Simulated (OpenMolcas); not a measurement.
# A workflow on HCl (SMILES Cl)

Wanted: a series of 9 runs (HF/3-21G, CASSCF(8,5)/3-21G, CASPT2(8,5)/3-21G, CASPT2[IPEA 0](8,5)/3-21G, SC-NEVPT2(8,5)/3-21G, PC-NEVPT2(8,5)/3-21G, MC-PDFT[tPBE](8,5)/3-21G, MRCI(8,5)/3-21G, and more) of HCl. 

The results are computed with OpenMolcas 26.06.

## 1. The molecule

HCl: 2 atoms, total charge 0, spin state singlet. SMILES: `Cl`. The Cl1–H2 distance was set to 1.599 Å, away from the relaxed value.

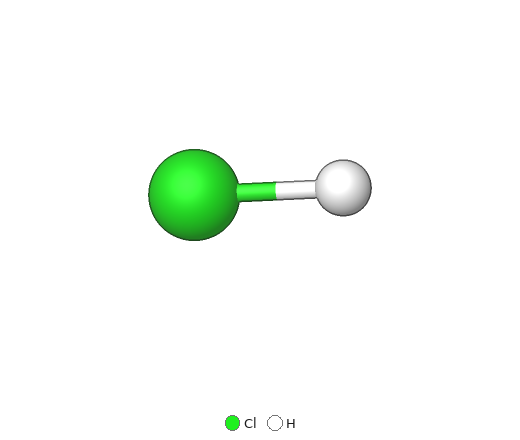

The structure, seen from a chosen angle (chlorine green, hydrogen white).

## 2. A single-point energy at HF/3-21G (run 1)

Input file step1.inp:

```
* ClH Hartree-Fock

&gateway
 baslib=$CurrDir
 coord
 2
 angstrom
 Cl       0.819009      -0.267753       0.421205
 H       -0.546000       0.178500      -0.280800
 basis=3-21G
 group=NoSym

&seward

&scf
 prorbitals=1 1
```

The basis set 3-21G is read from a file made from the Basis Set Exchange's data (not shown).

On the command line:

```
$ export MOLCAS_MEM=1860
$ pymolcas step1.inp > step1.log
```

The program printed:

```text
--- Start Module: gateway ---

                                              &GATEWAY

                       available to each process: 1.9 GB of memory, 1 thread

 Basis Set     1 Label: CL.3-21G
 Basis set is read from library:.
 basistype.tbl is not found

 Basis Set     2 Label: H.3-21G
 Basis set is read from library:.
 basistype.tbl is not found

++    Symmetry information:
      ---------------------

                    Character Table for C1

                             E
                    a        1  x, y, xy, Rz, z, xz, Ry, yz, Rx, I
--

++    Basis set information:
      ----------------------

      Basis set label: CL.3-21G.........

      Electronic valence basis set:
      ------------------
      Associated Effective Charge  17.000000 au
      Associated Actual Charge     17.000000 au
      Nuclear Model: Point charge

      Shell  nPrim  nBasis  Cartesian Spherical Contaminant
         s       9       4        X
         p       6       3        X

      Basis set label: H.3-21G.........

      Electronic valence basis set:
      ------------------
      Associated Effective Charge   1.000000 au
      Associated Actual Charge      1.000000 au
      Nuclear Model: Point charge

      Shell  nPrim  nBasis  Cartesian Spherical Contaminant
         s       3       2        X
--

++    Molecular structure info:
      -------------------------

                    ************************************************
                    **** Cartesian Coordinates / bohr, angstrom ****
                    ************************************************

     Center  Label                x              y              z                     x              y              z
        1      CL1              1.547703      -0.505980       0.795962              0.819009      -0.267753       0.421205
        2      H2              -1.031790       0.337316      -0.530635             -0.546000       0.178500      -0.280800
--

            Nuclear Potential Energy              5.62778382 au

--- Stop Module: gateway /rc=_RC_ALL_IS_WELL_ ---

--- Start Module: seward ---

                                              &SEWARD

                       available to each process: 1.9 GB of memory, 1 thread

               SEWARD will generate:
                  Multipole Moment integrals up to order  2
                  Kinetic Energy integrals
                  Nuclear Attraction integrals (point charge)
                  One-Electron Hamiltonian integrals
                  Velocity integrals
                  Orbital angular momentum around (  1.4754  -0.4824   0.7588 )
                  Velocity quadrupole around (  1.4754  -0.4824   0.7588 )
                  Two-Electron Repulsion integrals

                   Integrals are discarded if absolute value <: 1.00E-14
                   Integral cutoff threshold is set to       <: 1.00E-16

            Nuclear Potential Energy              5.62778382 au

      Basis set specifications :
      Symmetry species         a
      Basis functions           15

--- Stop Module: seward /rc=_RC_ALL_IS_WELL_ ---

--- Start Module: scf ---

                                                &SCF

                       available to each process: 1.9 GB of memory, 1 thread

++    Input section:
      --------------

      Header of the integral files:

      Cartesian coordinates in angstrom:
      -----------------------------------------------------
      No.  Label        X            Y            Z
      -----------------------------------------------------
       1   CL1        0.81900900  -0.26775300   0.42120500
       2   H2        -0.54600000   0.17850000  -0.28080000
      -----------------------------------------------------
      Nuclear repulsion energy =    5.62778382
--

++    Orbital specifications:
      -----------------------

      Symmetry species               1
                                     a
      Frozen orbitals                0
      Occupied orbitals              9
      Secondary orbitals             6
      Deleted orbitals               0
      Total number of orbitals      15
      Number of basis functions     15
--

      Molecular charge                           0.000

++    Optimization specifications:
      ----------------------------

      SCF Algorithm: Conventional
      Minimized density differences are used
      Number of density matrices in core                 5
      Maximum number of NDDO SCF iterations            400
      Maximum number of HF SCF iterations              400
      Threshold for SCF energy change             1.00E-09
      Threshold for density matrix                1.00E-04
      Threshold for Fock matrix                   1.50E-04
      Threshold for linear dependence             1.00E-09
      Threshold at which DIIS is turned on        1.50E-01
      Maximum depth in the DIIS procedure                5
      Maximum depth in the BFGS Hessian update          30
      Threshold at which QNR/C2DIIS is turned on  7.50E-02
      Threshold for Norm(delta) (QNR/C2DIIS)      1.00E-03
      All orbitals punched on: SCFORB
--

      Input vectors read from INPORB
      Orbital file label: *Guess orbitals

++ Convergence information
                                   SCF        iterations: Energy and convergence statistics

Iter     Tot. SCF        One-elec.       Two-elec.     Energy      Max Dij or  Max Fij      DNorm      TNorm      AccCon     Time
         Energy          Energy          Energy        Change      Delta Norm                                                in Sec.
   1  -457.828141033  -644.493616041   181.037691187   0.00E+00    8.97E-02*   1.11E-01*    6.06E+00   7.61E+01   None         0.
   2  -457.839201499  -644.652320036   181.185334716  -1.11E-02*   1.89E-02*   1.08E-02*    3.45E-01   7.61E+01   EDIIS        0.
   3  -457.839741395  -644.580707143   181.113181927  -5.40E-04*   5.48E-03*   3.84E-03*    3.60E-02   7.61E+01   c2DIIS       0.
   4  -457.839793227  -644.618441177   181.150864129  -5.18E-05*   8.82E-04    6.46E-04*    1.21E-02   7.61E+01   QNRc2DIIS    0.
   5  -457.839794861  -644.596492841   181.128914159  -1.63E-06*   3.02E-04    2.01E-04*    1.99E-03   7.61E+01   QNRc2DIIS    0.
   6  -457.839795086  -644.601797216   181.134218309  -2.25E-07*   8.74E-05    4.06E-05     1.31E-04   7.61E+01   QNRc2DIIS    0.
   7  -457.839795096  -644.602346993   181.134768077  -9.78E-09*   1.34E-06    8.60E-07     9.83E-06   7.61E+01   QNRc2DIIS    0.
   8  -457.839795096  -644.602345270   181.134766353  -4.38E-12    9.00E-08    8.15E-08     9.98E-04   7.61E+01   QNRc2DIIS    0.

       Convergence after   8 Iterations
--

 *****************************************************************************************************************************
 *                                             SCF/KS-DFT Program, Final results                                             *
 *                                                       Final Results                                                       *
 *****************************************************************************************************************************

::    Total SCF energy                               -457.8397950956
      One-electron energy                            -644.6023452698
      Two-electron energy                             181.1347663530
      Nuclear repulsion energy                          5.6277838212
      Kinetic energy (interpolated)                   457.2642193243
      Virial theorem                                    1.0012587378
      Total spin, S(S+1)                                0.0000000000
      Total spin, S                                     0.0000000000
      Max non-diagonal density matrix element           0.0000001451
      Max non-diagonal Fock matrix element              0.0000000099

      All orbitals with orbital energies smaller than  E(LUMO)+0.5 are printed

++    Molecular orbitals:
      -------------------

      Title: SCF orbitals

      Molecular orbitals for symmetry species 1: a

          Orbital            1         2         3         4         5         6         7         8         9        10
          Energy         -104.1285  -10.5184   -7.9819   -7.9780   -7.9780   -1.0815   -0.5537   -0.4731   -0.4731    0.0625
          Occ. No.          2.0000    2.0000    2.0000    2.0000    2.0000    2.0000    2.0000    2.0000    2.0000    0.0000

--

++    Molecular charges:
      ------------------

      Mulliken charges per centre and basis function type
      ---------------------------------------------------

                CL1     H2
      1s       5.9858  0.7596
      2px      3.4565  0.0000
      2pz      3.8562  0.0000
      2py      3.9419  0.0000
      Total   17.2404  0.7596

      N-E     -0.2404  0.2404

      Total electronic charge=   18.000000

      Total            charge=   -0.000000
--

++    Molecular properties:
      ---------------------

      Charge (e):
                      =   -0.0000
      Dipole Moment (debye):
      Origin of the operator (angstrom)=    0.7808   -0.2553    0.4015
                   X= -1.7144E+00               Y=  5.6048E-01               Z= -8.8169E-01           Total=  2.0076E+00
      Quadrupole Moment (debye*angstrom):
      Origin of the operator (angstrom)=    0.7808   -0.2553    0.4015
                  XX= -1.1026E+01              XY= -1.1230E+00              XZ=  1.7665E+00              YY= -1.4094E+01
                  YZ= -5.7752E-01              ZZ= -1.3552E+01
      In traceless form (debye*angstrom)
                  XX=  2.7971E+00              XY= -1.6844E+00              XZ=  2.6498E+00              YY= -1.8046E+00
                  YZ= -8.6628E-01              ZZ= -9.9252E-01
--

--- Stop Module: scf /rc=_RC_ALL_IS_WELL_ ---

.##################.
.# Happy landing! #.
.##################.

    Timing: Wall=1.31 User=0.97 System=0.34
```

Run time: 1.6 s. Hardware: 1 thread of Arm Neoverse V1, shared host; peak memory 0.37 GiB.

## 3. The energy at CASSCF(8,5)/3-21G (run 2)

Input file step2.inp:

```
>>> EXPORT MOLCAS_PRINT=2

&GATEWAY
  BasLib = $CurrDir
  Coord
  2
  angstrom
  Cl       0.819009      -0.267753       0.421205
  H       -0.546000       0.178500      -0.280800
  Basis = 3-21G
  Group = NoSym

&SEWARD

&RASSCF
  FileOrb = $CurrDir/step1.ScfOrb
  Spin = 1
  Nactel = 8 0 0
  Inactive = 5
  Ras2 = 5
  OrbListing = Nothing
```

The basis set 3-21G is read from a file made from the Basis Set Exchange's data (not shown).

On the command line:

```
$ export MOLCAS_MEM=1860
$ pymolcas step2.inp > step2.log
```

The program printed:

```text
--- Start Module: gateway ---

                                              &GATEWAY

                       available to each process: 1.9 GB of memory, 1 thread

 Basis Set     1 Label: CL.3-21G
 Basis set is read from library:.
 basistype.tbl is not found

 Basis Set     2 Label: H.3-21G
 Basis set is read from library:.
 basistype.tbl is not found

++    Symmetry information:
      ---------------------

                    Character Table for C1

                             E
                    a        1  x, y, xy, Rz, z, xz, Ry, yz, Rx, I
--

++    Basis set information:
      ----------------------

      Basis set label: CL.3-21G.........

      Electronic valence basis set:
      ------------------
      Associated Effective Charge  17.000000 au
      Associated Actual Charge     17.000000 au
      Nuclear Model: Point charge

      Shell  nPrim  nBasis  Cartesian Spherical Contaminant
         s       9       4        X
         p       6       3        X

      Basis set label: H.3-21G.........

      Electronic valence basis set:
      ------------------
      Associated Effective Charge   1.000000 au
      Associated Actual Charge      1.000000 au
      Nuclear Model: Point charge

      Shell  nPrim  nBasis  Cartesian Spherical Contaminant
         s       3       2        X
--

++    Molecular structure info:
      -------------------------

                    ************************************************
                    **** Cartesian Coordinates / bohr, angstrom ****
                    ************************************************

     Center  Label                x              y              z                     x              y              z
        1      CL1              1.547703      -0.505980       0.795962              0.819009      -0.267753       0.421205
        2      H2              -1.031790       0.337316      -0.530635             -0.546000       0.178500      -0.280800
--

            Nuclear Potential Energy              5.62778382 au

--- Stop Module: gateway /rc=_RC_ALL_IS_WELL_ ---

--- Start Module: seward ---

                                              &SEWARD

                       available to each process: 1.9 GB of memory, 1 thread

               SEWARD will generate:
                  Multipole Moment integrals up to order  2
                  Kinetic Energy integrals
                  Nuclear Attraction integrals (point charge)
                  One-Electron Hamiltonian integrals
                  Velocity integrals
                  Orbital angular momentum around (  1.4754  -0.4824   0.7588 )
                  Velocity quadrupole around (  1.4754  -0.4824   0.7588 )
                  Two-Electron Repulsion integrals

                   Integrals are discarded if absolute value <: 1.00E-14
                   Integral cutoff threshold is set to       <: 1.00E-16

            Nuclear Potential Energy              5.62778382 au

      Basis set specifications :
      Symmetry species         a
      Basis functions           15

--- Stop Module: seward /rc=_RC_ALL_IS_WELL_ ---

--- Start Module: rasscf ---

                                              &RASSCF

                       available to each process: 1.9 GB of memory, 1 thread

      Header of the ONEINT file:
      --------------------------

      OrdInt status: non-squared

      Cartesian coordinates in angstrom:
      -----------------------------------------------------
      No.  Label        X            Y            Z
      -----------------------------------------------------
       1   CL1        0.81900900  -0.26775300   0.42120500
       2   H2        -0.54600000   0.17850000  -0.28080000
      -----------------------------------------------------
      Nuclear repulsion energy =    5.62778382

++    Wave function specifications:
      -----------------------------

      Number of closed shell electrons          10
      Number of electrons in active shells       8
      Max number of holes in RAS1 space          0
      Max nr of electrons in RAS3 space          0
      Number of inactive orbitals                5
      Number of active orbitals                  5
      Number of secondary orbitals               5
      Spin quantum number                      0.0
      State symmetry                             1
--

++    Orbital specifications:
      -----------------------

      Symmetry species                           1
                                                 a
      Frozen orbitals                            0
      Inactive orbitals                          5
      Active orbitals                            5
      RAS1 orbitals                              0
      RAS2 orbitals                              5
      RAS3 orbitals                              0
      Secondary orbitals                         5
      Deleted orbitals                           0
      Number of basis functions                 15
--

++    CI expansion specifications:
      ----------------------------

      Number of CSFs                            15
      Number of spin combinations               15
      Number of determinants                    25
      Number of root(s) required                 1
      Root chosen for geometry opt.              1
      CI root used                               1

      highest root included in the CI            1
      max. size of the explicit Hamiltonian     15
--

++    Optimization specifications:
      ----------------------------

      RASSCF algorithm: Conventional
      Maximum number of macro iterations       200
      Maximum number of SX iterations          100
      Threshold for RASSCF energy            1.000E-08
      Threshold for max MO rotation          1.000E-01
      Threshold for max BLB element          1.000E-04
      Level shift parameter                  5.000E-01
      Make Quasi-Newton update
--

      The MO-coefficients are taken from the file:
      step1.ScfOrb
      Title: SCF orbitals

      Total molecular charge    0.00

      ************************************************************************************************************************
      *                                            Wave function control section                                             *
      ************************************************************************************************************************

                                         RASSCF iterations: Energy and convergence statistics
                                         ----------------------------------------------------

          iter iter root      energy       change     param      element    value   shift minimum  type update hh:mm:ss
 Nr of preliminary CI iterations:   1
        1   1   10    1  -457.86228064    0.00E+00  -1.48E-01*  10  15 1  1.99E-02*  0.00   0.00    SX    NO    0:00:00
        2   1   10    1  -457.87052037   -8.24E-03*  3.61E-02    7  15 1  1.53E-02*  0.00   0.00    SX    NO    0:00:00
        3   1    8    1  -457.87124300   -7.23E-04*  1.30E-02    7  15 1  5.45E-03*  0.00   0.00    SX    NO    0:00:00
        4   1    8    1  -457.87133857   -9.56E-05*  4.97E-03    7  15 1  2.09E-03*  0.00   0.00    SX    NO    0:00:00
        5   1    8    1  -457.87135228   -1.37E-05*  3.06E-03    7  15 1  7.74E-04*  0.00   1.62    LS   YES    0:00:00
        6   1    7    1  -457.87135463   -2.35E-06*  7.70E-05    7  14 1  8.08E-05   0.00   1.01    QN   YES    0:00:00
        7   1    5    1  -457.87135464   -7.60E-09  -3.53E-05    7  11 1  1.78E-05   0.00   1.20    QN   YES    0:00:00
      Convergence after  7 iterations
        8   1    5    1  -457.87135464   -4.94E-10  -3.53E-05    2  14 1  2.49E-06   0.00   1.20    QN   YES    0:00:00

      ************************************************************************************************************************
                                                      Wave function printout:
                       occupation of active orbitals, and spin coupling of open shells (u,d: Spin up or down)
      ************************************************************************************************************************

      Note: transformation to natural orbitals
      has been made, which may change the order of the CSFs.

      printout of CI-coefficients larger than  0.05 for root  1
      energy=    -457.871355
      conf/sym  11111     Coeff  Weight
             1  22220  -0.98154 0.96342
            13  20222   0.18971 0.03599

      Natural orbitals and occupation numbers for root  1
      sym 1:   1.999369   1.928018   1.999729   1.999729   0.073156

      ************************************************************************************************************************
      *                                                    Final results                                                     *
      ************************************************************************************************************************

++    Final optimization conditions:
      ------------------------------

      Average CI energy                            -457.87135464
      RASSCF energy for state  1                   -457.87135464
      Super-CI energy                                -0.00000000
      RASSCF energy change                           -0.00000000
      Max change in MO coefficients               5.606E-05
      Max non-diagonal density matrix element    -3.528E-05
      Maximum BLB matrix element                  2.489E-06
      (orbital pair   2,  14 in symmetry   1)
      Norm of electronic gradient            5.291E-06
--

      Final state energy(ies):
      ------------------------

::    RASSCF root number  1 Total energy:   -457.87135464
      Von Neumann Entropy (Root   1) =  0.22641

      Mulliken population analysis for root number:  1
      -----------------------------------------------

++    Molecular charges:
      ------------------

      Mulliken charges per centre
      ---------------------------

                CL1     H2
      Total   17.1789  0.8211

      N-E     -0.1789  0.1789

      Total electronic charge=   18.000000

      Total            charge=   -0.000000
--

      Expectation values of various properties for root number:  1
      -----------------------------------------------------------

++    Molecular properties:
      ---------------------

      Charge (e):
                      =   -0.0000
      Dipole Moment (debye):
      Origin of the operator (angstrom)=    0.7808   -0.2553    0.4015
                   X= -1.2997E+00               Y=  4.2490E-01               Z= -6.6841E-01           Total=  1.5220E+00
      Quadrupole Moment (debye*angstrom):
      Origin of the operator (angstrom)=    0.7808   -0.2553    0.4015
                  XX= -1.1384E+01              XY= -9.7508E-01              XZ=  1.5339E+00              YY= -1.4048E+01
                  YZ= -5.0147E-01              ZZ= -1.3578E+01
      In traceless form (debye*angstrom)
                  XX=  2.4288E+00              XY= -1.4626E+00              XZ=  2.3009E+00              YY= -1.5670E+00
                  YZ= -7.5221E-01              ZZ= -8.6182E-01
--

      Average orbitals are written to the RASORB file
      Natural orbitals for root   1 are written to the RASORB.1 file
      Spin density orbitals for root   1 are written to the SPDORB.1 file

--- Stop Module: rasscf /rc=_RC_ALL_IS_WELL_ ---

.##################.
.# Happy landing! #.
.##################.

    Timing: Wall=1.38 User=1.03 System=0.34
```

Wall time 1.6 s (1 thread of Arm Neoverse V1, shared host); peak memory 0.37 GiB.

Runs 3 to 8 aren't shown in full; the table further down has their settings and results.

(Continued in part 2 of 2.)
